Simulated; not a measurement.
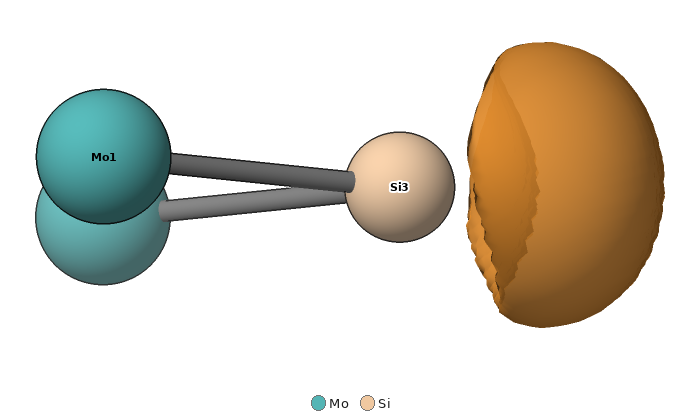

*Mo2Si (triplet). Isosurface of the electron localisation function at 0.9 (orange), seen from one side. Only the valence region is drawn (cores and ρ < 0.01 e/Å³ removed).*

Geometry: r2SCAN-D4/def2-TZVP; ⟨S²⟩ = 2.33, above the pure value of 2.00; core potentials replace the inner electrons of Mo.

Theory: UKS PBE0-D4/def2-TZVP.

The calculation's input:

```
crystal:
  periodic: [false, false, false]
  atoms:
    - {symbol: Mo, position_ang: [0.293592, -0.370587, -1.184784]}
    - {symbol: Mo, position_ang: [-1.222341, -0.248263, 0.271177]}
    - {symbol: Si, position_ang: [0.928749, 0.618859, 0.913606]}
basis:
  gaussian: {orbitals: def2-TZVP, initial_orbitals: start.molden}
magnetization: {spin_polarized: true, initial_magnetization: 2}
hamiltonian: {xc: pbe0, dispersion: d4}
output: {orbitals: {seedname: orbitals}}
```

Run with:

```sh
dft run in.yaml --threads 4 --pin off --events-out ev --progress --plain --max-ram 3916MiB
```

> Describe the localisation domains.

The ELF exceeds this value in one lobe on Si, pointing away from the bonds (non-bonding electrons).

Values along some short contacts:
Mo–Mo (2.11 Å): the ELF is about 0.40 at the midpoint. Si–Mo (2.41 Å): the ELF peaks at about 0.60 in the valence shell of Si, 1.0 Å from its nucleus, and is about 0.45 at the midpoint.

Run time: a run of the PBE0-D4/def2-TZVP single point behind this (3 atoms in its input) took 24 s on 4 threads of AMD EPYC 7B13. The host was shared with other jobs. The program was a development build.
